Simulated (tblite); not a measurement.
**C13H22O6: geometry relaxation (part 1 of 2)**

- system: C13H22O6
- method: GFN2-xTB geometry optimisation, gas phase (tblite 0.8.0)

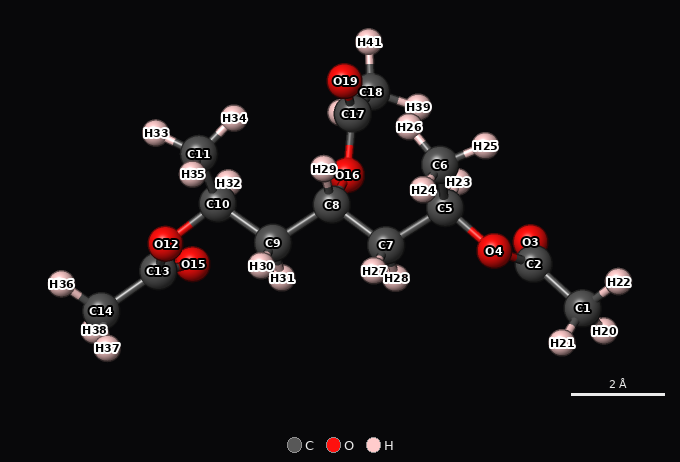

The input geometry (ball-and-stick view, seen at a tilt; atoms are numbered from 1 in the order of the input).

### Input file
```
{"job": {"xc": "GFN2-xTB", "basis": "xTB", "kind": "relax"}, "charge": 0, "multiplicity": 1}
C     -5.131500    -2.420500     1.096200
C     -4.056200    -1.365100     1.087400
O     -3.707100    -0.726200     2.044100
O     -3.553000    -1.218300    -0.141900
C     -2.531500    -0.228000    -0.339700
C     -2.842900     0.512400    -1.632800
C     -1.175400    -0.944300    -0.357100
C      0.005000     0.025200    -0.431200
C      1.337100    -0.720100    -0.507400
C      2.547000     0.222300    -0.552400
C      2.563800     1.137700    -1.768000
O      3.740600    -0.575000    -0.606300
C      4.279400    -0.969500     0.551000
C      5.519600    -1.789700     0.306300
O      3.829900    -0.699400     1.632600
O      0.000700     0.836300     0.746800
C     -0.211100     2.147000     0.617400
C     -0.227100     2.815700     1.962300
O     -0.370900     2.702500    -0.440400
H     -5.279700    -2.779700     2.132700
H     -4.849000    -3.251400     0.413600
H     -6.075300    -1.957200     0.723800
H     -2.569100     0.461300     0.513500
H     -2.705200    -0.144600    -2.487800
H     -3.875500     0.851800    -1.617900
H     -2.198400     1.380900    -1.732200
H     -1.140900    -1.621900    -1.211300
H     -1.085600    -1.531300     0.559600
H     -0.105900     0.682200    -1.300300
H      1.343600    -1.348500    -1.399400
H      1.435100    -1.357200     0.374100
H      2.578300     0.810000     0.374000
H      3.515000     1.661800    -1.813200
H      1.768300     1.873600    -1.700100
H      2.444700     0.556500    -2.678800
H      6.211700    -1.227500    -0.315500
H      5.248100    -2.699400    -0.224800
H      5.983800    -2.040400     1.255100
H     -1.113600     2.491900     2.503800
H      0.645300     2.509400     2.533000
H     -0.245600     3.893900     1.839000
```

The first line tells a small driver script what to run in tblite; the rest is the geometry in Å.

Machine: 1 CPU thread, shared host.

Command:
```bash
OMP_NUM_THREADS=1 python <driver script> task.json out
```

### The program's output
```
step      E/eV     max force
  0   -1728.60543    0.834
  1   -1728.62764    0.407
  2   -1728.63539    0.255
  3   -1728.63628    0.128
  4   -1728.63668    0.088
  5   -1728.63674    0.079
  6   -1728.63680    0.025
  7   -1728.63683    0.018
  8   -1728.63684    0.017
  9   -1728.63686    0.010
 10   -1728.63686    0.006
 11   -1728.63686    0.005
 12   -1728.63686    0.004
 13   -1728.63687    0.004
```

### Trajectory as extended XYZ (Å, eV, eV/Å), 12 frames, from step=0 to step=13
```
41
Properties=species:S:1:pos:R:3:forces:R:3 step=0 energy=-1728.60543
C    -5.1315   -2.4205    1.0962   -0.4070  -0.3180  -0.1180
C    -4.0562   -1.3651    1.0874   -0.0330  -0.0290  -0.0230
O    -3.7071   -0.7262    2.0441    0.0000  -0.0050  -0.0010
O    -3.5530   -1.2183   -0.1419    0.0030   0.0030   0.0040
C    -2.5315   -0.2280   -0.3397    0.0060   0.0000  -0.0020
C    -2.8429    0.5124   -1.6328   -0.0010  -0.0010   0.0010
C    -1.1754   -0.9443   -0.3571    0.0010   0.0000   0.0010
C     0.0050    0.0252   -0.4312    0.0000  -0.0010  -0.0010
C     1.3371   -0.7201   -0.5074    0.0000   0.0000   0.0010
C     2.5470    0.2223   -0.5524    0.0000   0.0000   0.0010
C     2.5638    1.1377   -1.7680    0.0010  -0.0010   0.0000
O     3.7406   -0.5750   -0.6063    0.0000  -0.0010   0.0010
C     4.2794   -0.9695    0.5510    0.0000  -0.0020  -0.0010
C     5.5196   -1.7897    0.3063    0.0070  -0.0050  -0.0040
O     3.8299   -0.6994    1.6326    0.0010  -0.0010   0.0000
O     0.0007    0.8363    0.7468   -0.0010   0.0010  -0.0020
C    -0.2111    2.1470    0.6174    0.0000   0.0010  -0.0010
C    -0.2271    2.8157    1.9623    0.0010   0.0010   0.0020
O    -0.3709    2.7025   -0.4404   -0.0010   0.0000   0.0000
H    -5.2797   -2.7797    2.1327    0.0310   0.1730  -0.6850
H    -4.8490   -3.2514    0.4136   -0.2640   0.5800   0.5260
H    -6.0753   -1.9572    0.7238    0.6670  -0.4040   0.2960
H    -2.5691    0.4613    0.5135    0.0000  -0.0010  -0.0020
H    -2.7052   -0.1446   -2.4878    0.0000   0.0010   0.0000
H    -3.8755    0.8518   -1.6179    0.0000   0.0010   0.0010
H    -2.1984    1.3809   -1.7322   -0.0020  -0.0030   0.0010
H    -1.1409   -1.6219   -1.2113   -0.0010   0.0030   0.0000
H    -1.0856   -1.5313    0.5596   -0.0010  -0.0030   0.0000
H    -0.1059    0.6822   -1.3003    0.0000   0.0000   0.0000
H     1.3436   -1.3485   -1.3994    0.0010   0.0000   0.0010
H     1.4351   -1.3572    0.3741    0.0020   0.0000   0.0000
H     2.5783    0.8100    0.3740   -0.0010   0.0010   0.0000
H     3.5150    1.6618   -1.8132    0.0000   0.0010  -0.0020
H     1.7683    1.8736   -1.7001    0.0010  -0.0010  -0.0020
H     2.4447    0.5565   -2.6788   -0.0020  -0.0010   0.0010
H     6.2117   -1.2275   -0.3155   -0.0100  -0.0080   0.0090
H     5.2481   -2.6994   -0.2248    0.0050   0.0130   0.0090
H     5.9838   -2.0404    1.2551   -0.0030   0.0030  -0.0120
H    -1.1136    2.4919    2.5038    0.0010   0.0010   0.0010
H     0.6453    2.5094    2.5330   -0.0010  -0.0010   0.0020
H    -0.2456    3.8939    1.8390   -0.0010   0.0000   0.0010
41
Properties=species:S:1:pos:R:3:forces:R:3 step=1 energy=-1728.62764
C    -5.1373   -2.4250    1.0945    0.0110   0.0380  -0.0050
C    -4.0566   -1.3655    1.0870   -0.0750  -0.0560   0.0040
O    -3.7071   -0.7262    2.0441   -0.0340  -0.0530  -0.0440
O    -3.5530   -1.2182   -0.1419   -0.0140  -0.0120   0.0110
C    -2.5315   -0.2280   -0.3397    0.0040   0.0010   0.0020
C    -2.8429    0.5124   -1.6328   -0.0010  -0.0020   0.0010
C    -1.1754   -0.9443   -0.3570    0.0010  -0.0010   0.0010
C     0.0050    0.0252   -0.4312    0.0000   0.0000  -0.0010
C     1.3371   -0.7201   -0.5074    0.0000   0.0000   0.0010
C     2.5470    0.2223   -0.5524    0.0000   0.0000   0.0010
C     2.5639    1.1377   -1.7680    0.0010  -0.0010   0.0000
O     3.7406   -0.5750   -0.6063    0.0000  -0.0010   0.0000
C     4.2794   -0.9695    0.5510    0.0020  -0.0020  -0.0010
C     5.5197   -1.7898    0.3062   -0.0010   0.0010   0.0010
O     3.8299   -0.6995    1.6326    0.0020  -0.0020  -0.0010
O     0.0007    0.8363    0.7467   -0.0010   0.0010  -0.0020
C    -0.2111    2.1470    0.6174    0.0000   0.0010   0.0000
C    -0.2271    2.8157    1.9623    0.0010   0.0000   0.0010
O    -0.3709    2.7025   -0.4404   -0.0010   0.0010  -0.0010
H    -5.2792   -2.7772    2.1229   -0.0210   0.0590  -0.3840
H    -4.8528   -3.2432    0.4212   -0.1660   0.2600   0.2650
H    -6.0658   -1.9630    0.7280    0.2970  -0.2340   0.1480
H    -2.5691    0.4613    0.5134    0.0000  -0.0010  -0.0020
H    -2.7052   -0.1446   -2.4878    0.0000   0.0010   0.0000
H    -3.8755    0.8518   -1.6179    0.0000   0.0010   0.0010
H    -2.1984    1.3809   -1.7322   -0.0010  -0.0020   0.0010
H    -1.1409   -1.6219   -1.2113    0.0000   0.0030   0.0000
H    -1.0857   -1.5313    0.5596   -0.0010  -0.0030   0.0000
H    -0.1059    0.6822   -1.3003    0.0000   0.0000  -0.0010
H     1.3436   -1.3485   -1.3994    0.0010   0.0000   0.0010
H     1.4351   -1.3572    0.3741    0.0020   0.0000   0.0000
H     2.5782    0.8100    0.3740   -0.0010   0.0010   0.0000
H     3.5150    1.6618   -1.8133    0.0000   0.0010  -0.0020
H     1.7683    1.8736   -1.7002    0.0010  -0.0010  -0.0020
H     2.4447    0.5565   -2.6788   -0.0010  -0.0010   0.0010
H     6.2116   -1.2276   -0.3154   -0.0040  -0.0040   0.0040
H     5.2482   -2.6992   -0.2247    0.0030   0.0050   0.0040
H     5.9838   -2.0404    1.2550    0.0000   0.0010  -0.0060
H    -1.1136    2.4919    2.5038    0.0010   0.0010   0.0010
H     0.6453    2.5094    2.5330    0.0000  -0.0010   0.0020
H    -0.2456    3.8939    1.8390    0.0000   0.0000   0.0010
41
Properties=species:S:1:pos:R:3:forces:R:3 step=2 energy=-1728.63539
C    -5.1378   -2.4247    1.0941    0.1910   0.1660   0.0290
C    -4.0586   -1.3670    1.0871   -0.0060  -0.0040  -0.0360
O    -3.7079   -0.7276    2.0430   -0.0280  -0.0300   0.0070
O    -3.5533   -1.2185   -0.1416   -0.0140  -0.0150  -0.0070
C    -2.5313   -0.2280   -0.3396   -0.0110  -0.0120   0.0090
C    -2.8429    0.5124   -1.6328   -0.0020  -0.0030   0.0030
C    -1.1754   -0.9443   -0.3570    0.0000  -0.0010   0.0010
C     0.0050    0.0252   -0.4312    0.0000   0.0000   0.0000
C     1.3371   -0.7201   -0.5073    0.0010   0.0000   0.0000
C     2.5470    0.2223   -0.5524    0.0000   0.0000   0.0010
C     2.5639    1.1376   -1.7680    0.0010   0.0000   0.0000
O     3.7406   -0.5750   -0.6063    0.0000  -0.0010   0.0000
C     4.2795   -0.9696    0.5509   -0.0010   0.0000   0.0000
C     5.5197   -1.7898    0.3062   -0.0030   0.0020   0.0010
O     3.8299   -0.6995    1.6326    0.0010  -0.0020   0.0000
O     0.0006    0.8363    0.7467    0.0000   0.0010   0.0000
C    -0.2111    2.1470    0.6174    0.0000   0.0000  -0.0010
C    -0.2270    2.8157    1.9623    0.0000   0.0000   0.0000
O    -0.3709    2.7025   -0.4404   -0.0010   0.0010   0.0000
H    -5.2797   -2.7754    2.1119   -0.0500  -0.0380  -0.0480
H    -4.8575   -3.2355    0.4288   -0.0500  -0.0120   0.0250
H    -6.0570   -1.9696    0.7324   -0.0280  -0.0500   0.0120
H    -2.5691    0.4613    0.5134    0.0000   0.0000   0.0010
H    -2.7052   -0.1446   -2.4878   -0.0010   0.0000  -0.0010
H    -3.8755    0.8518   -1.6179    0.0000   0.0000   0.0010
H    -2.1985    1.3808   -1.7322   -0.0010  -0.0020   0.0010
H    -1.1409   -1.6218   -1.2113    0.0000   0.0020  -0.0010
H    -1.0857   -1.5314    0.5596   -0.0010  -0.0030   0.0000
H    -0.1059    0.6822   -1.3003    0.0000   0.0000  -0.0010
H     1.3436   -1.3485   -1.3994    0.0010   0.0000   0.0010
H     1.4351   -1.3572    0.3741    0.0020   0.0000   0.0000
H     2.5782    0.8100    0.3740   -0.0010   0.0010   0.0000
H     3.5150    1.6618   -1.8133    0.0000   0.0010  -0.0020
H     1.7683    1.8735   -1.7002    0.0010  -0.0010  -0.0020
H     2.4446    0.5565   -2.6788   -0.0010  -0.0010   0.0000
H     6.2115   -1.2277   -0.3153    0.0000   0.0000   0.0000
H     5.2482   -2.6990   -0.2246    0.0010   0.0000   0.0010
H     5.9838   -2.0403    1.2548    0.0020   0.0000  -0.0010
H    -1.1135    2.4920    2.5038    0.0000   0.0010   0.0010
H     0.6453    2.5094    2.5331    0.0000  -0.0010   0.0010
H    -0.2456    3.8939    1.8390    0.0000   0.0000   0.0010
41
Properties=species:S:1:pos:R:3:forces:R:3 step=3 energy=-1728.63628
C    -5.1353   -2.4225    1.0944    0.0950   0.0860   0.0080
C    -4.0588   -1.3671    1.0865    0.0360   0.0410  -0.0020
O    -3.7084   -0.7281    2.0430   -0.0200  -0.0220  -0.0010
O    -3.5536   -1.2188   -0.1417    0.0010  -0.0040  -0.0230
C    -2.5315   -0.2282   -0.3395   -0.0090  -0.0090   0.0030
C    -2.8430    0.5123   -1.6327   -0.0020  -0.0040   0.0040
C    -1.1754   -0.9443   -0.3570   -0.0020  -0.0020   0.0020
C     0.0050    0.0252   -0.4313   -0.0010   0.0000   0.0000
C     1.3371   -0.7201   -0.5073    0.0000   0.0000   0.0000
C     2.5470    0.2223   -0.5524    0.0000   0.0000   0.0000
C     2.5639    1.1376   -1.7680    0.0010   0.0000   0.0000
O     3.7406   -0.5750   -0.6063    0.0000   0.0000   0.0000
C     4.2795   -0.9696    0.5509    0.0000   0.0000  -0.0010
C     5.5196   -1.7897    0.3063   -0.0020   0.0010   0.0010
O     3.8300   -0.6995    1.6326    0.0000  -0.0010   0.0020
O     0.0006    0.8364    0.7467    0.0000   0.0010  -0.0010
C    -0.2111    2.1470    0.6174    0.0000   0.0000   0.0010
C    -0.2270    2.8157    1.9623    0.0000   0.0000   0.0000
O    -0.3709    2.7025   -0.4404   -0.0010   0.0010  -0.0010
H    -5.2805   -2.7757    2.1101   -0.0370  -0.0330  -0.0110
H    -4.8587   -3.2348    0.4301   -0.0300  -0.0190   0.0080
H    -6.0565   -1.9711    0.7330   -0.0290  -0.0300   0.0070
H    -2.5691    0.4613    0.5134   -0.0020  -0.0020   0.0010
H    -2.7052   -0.1446   -2.4878   -0.0010   0.0000   0.0000
H    -3.8755    0.8518   -1.6178   -0.0010   0.0000   0.0010
H    -2.1985    1.3808   -1.7321   -0.0010  -0.0030   0.0020
H    -1.1409   -1.6218   -1.2113    0.0000   0.0020  -0.0010
H    -1.0857   -1.5315    0.5596    0.0000  -0.0030   0.0000
H    -0.1059    0.6822   -1.3003    0.0000   0.0000  -0.0010
H     1.3437   -1.3485   -1.3994    0.0010   0.0000   0.0010
H     1.4352   -1.3572    0.3741    0.0010   0.0000   0.0000
H     2.5782    0.8100    0.3740    0.0000   0.0010   0.0000
H     3.5150    1.6619   -1.8133    0.0000   0.0000  -0.0020
H     1.7683    1.8735   -1.7003    0.0010   0.0000  -0.0020
H     2.4446    0.5564   -2.6788   -0.0010  -0.0010   0.0000
H     6.2115   -1.2277   -0.3153    0.0000   0.0000   0.0000
H     5.2482   -2.6990   -0.2246    0.0000   0.0000   0.0000
H     5.9838   -2.0403    1.2547    0.0020   0.0000   0.0000
H    -1.1135    2.4920    2.5038    0.0000   0.0010   0.0010
H     0.6452    2.5094    2.5331    0.0000   0.0000   0.0010
H    -0.2456    3.8939    1.8391    0.0000   0.0000   0.0010
41
Properties=species:S:1:pos:R:3:forces:R:3 step=4 energy=-1728.63668
C    -5.1325   -2.4198    1.0946   -0.0100  -0.0050  -0.0040
C    -4.0579   -1.3661    1.0863    0.0120  -0.0070  -0.0570
O    -3.7090   -0.7289    2.0430    0.0300   0.0490   0.0660
O    -3.5536   -1.2189   -0.1423    0.0140   0.0130  -0.0150
C    -2.5318   -0.2285   -0.3394    0.0020  -0.0010  -0.0080
C    -2.8430    0.5122   -1.6326    0.0000   0.0000   0.0020
C    -1.1754   -0.9444   -0.3569   -0.0010   0.0000   0.0010
C     0.0049    0.0252   -0.4313   -0.0020  -0.0010   0.0000
C     1.3371   -0.7201   -0.5073    0.0000   0.0000   0.0000
C     2.5470    0.2224   -0.5524    0.0000   0.0010   0.0000
C     2.5639    1.1376   -1.7680    0.0000   0.0000   0.0000
O     3.7406   -0.5750   -0.6063   -0.0010   0.0000   0.0000
C     4.2795   -0.9696    0.5509   -0.0020   0.0010   0.0030
C     5.5196   -1.7897    0.3063    0.0000   0.0000   0.0000
O     3.8300   -0.6996    1.6327    0.0010  -0.0010  -0.0010
O     0.0006    0.8364    0.7467    0.0000   0.0000   0.0000
C    -0.2111    2.1471    0.6174    0.0000   0.0020  -0.0030
C    -0.2270    2.8157    1.9623    0.0000   0.0000   0.0010
O    -0.3709    2.7025   -0.4404    0.0000   0.0000   0.0020
H    -5.2816   -2.7765    2.1087   -0.0170  -0.0160   0.0000
H    -4.8600   -3.2346    0.4311   -0.0100  -0.0090   0.0010
H    -6.0565   -1.9727    0.7336   -0.0110  -0.0130   0.0060
H    -2.5691    0.4612    0.5134   -0.0040  -0.0050   0.0010
H    -2.7053   -0.1446   -2.4878   -0.0010   0.0000   0.0010
H    -3.8756    0.8519   -1.6178   -0.0010   0.0000   0.0010
H    -2.1985    1.3807   -1.7321   -0.0010  -0.0030   0.0030
H    -1.1409   -1.6217   -1.2114    0.0000   0.0010  -0.0010
H    -1.0857   -1.5316    0.5596    0.0000  -0.0030   0.0000
H    -0.1060    0.6821   -1.3003    0.0000  -0.0010   0.0000
H     1.3437   -1.3485   -1.3994    0.0010   0.0000   0.0010
H     1.4352   -1.3572    0.3741    0.0010   0.0000   0.0000
H     2.5782    0.8101    0.3740    0.0000   0.0010   0.0000
H     3.5150    1.6619   -1.8134    0.0000   0.0000  -0.0020
H     1.7684    1.8735   -1.7003    0.0000   0.0000  -0.0010
H     2.4446    0.5564   -2.6788   -0.0010  -0.0010   0.0000
H     6.2114   -1.2277   -0.3153    0.0000   0.0010   0.0000
H     5.2483   -2.6990   -0.2245    0.0000   0.0000   0.0000
H     5.9838   -2.0403    1.2547    0.0010   0.0000   0.0000
H    -1.1135    2.4920    2.5039    0.0000   0.0010   0.0010
H     0.6452    2.5094    2.5331    0.0000   0.0000   0.0010
H    -0.2456    3.8939    1.8391    0.0000   0.0000   0.0010
```

Time and hardware: the GFN2-xTB geometry optimisation behind this (41 atoms in its input) took 0.27 s of wall time on one thread of Arm Neoverse V2. The machine was shared with other jobs, which can slow a run.
